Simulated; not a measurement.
# Heat capacity of Ti₂CF₂ from its phonons

A single layer of Ti₂CF₂ with a hexagonal cell, 4.8 Å from its lowest to its highest nuclei; a = 3.055 Å in the plane. The phonons behind the curve were computed with PBE by linear response on a 4 × 4 × 1 mesh of wavevectors (a plane-wave cutoff of 420 eV and 20 × 20 × 1 k-points).

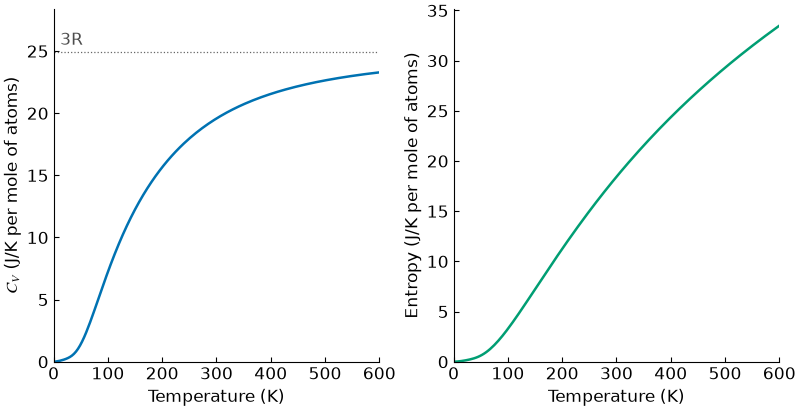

At 300 K the heat capacity is 19.6 J/K per mole of atoms, 78 % of the classical 3R = 24.9. Half of 3R is reached at 153 K and 90 % at 478 K. The highest phonon frequency is 678 cm⁻¹, which corresponds to 976 K: far below that temperature the stiffest modes are hardly excited. The vibrational entropy at 300 K is 18.4 J/K per mole of atoms. The calculation is harmonic and at constant volume, so a measured heat capacity at constant pressure lies somewhat higher at high temperature.

Measured cost: 31 min on 4 threads of Arm Neoverse V2, shared host (DFPT phonons, PBE, Ti2CF2, 5 atoms, k-mesh 20×20×1, cutoff 420 eV, q-mesh 4×4×1).
